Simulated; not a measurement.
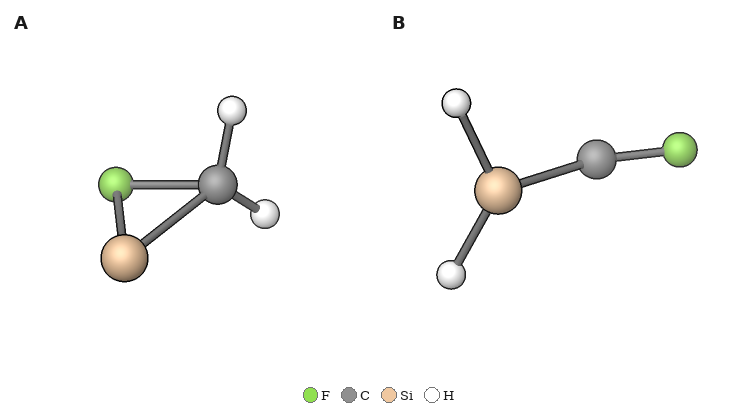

2 stationary structures of one formula. State: charge +1, singlet. Geometries: PBE0-D4/def2-TZVP. Electronic energies: RHF-CCSD(T) (frozen core)/def2-TZVPP, without zero-point energy. No frequency run is at hand to confirm each as a minimum.

Which is lowest in energy, and by how much?

A is lowest (Cs); B lies 61.9 kcal/mol above it (Cs).

Give E(B) − E(A) in kcal/mol at these levels too: PBE0-D4/def2-TZVPP; B3LYP-D4/def2-TZVPP; ωB97M-V/def2-TZVPP; PBE-D4/def2-TZVPP; r2SCAN-D4/def2-TZVPP; RHF-CCSD(T) (frozen core)/def2-TZVPP; PBE0-D4/def2-TZVP.

| level | E(B) − E(A) (kcal/mol) |
| --- | --- |
| PBE0-D4/def2-TZVPP | +61.6 |
| B3LYP-D4/def2-TZVPP | +61.3 |
| ωB97M-V/def2-TZVPP | +66.5 |
| PBE-D4/def2-TZVPP | +58.3 |
| r2SCAN-D4/def2-TZVPP | +57.7 |
| RHF-CCSD(T) (frozen core)/def2-TZVPP | +61.9 |
| PBE0-D4/def2-TZVP | +61.3 |

Time and hardware: 14 timed runs behind this (inputs of 5 atoms) needed 0.9 to 13 s of wall time each (median 2 s), on 2 threads of Arm Neoverse V1. The hosts were shared, and the program was a development build.
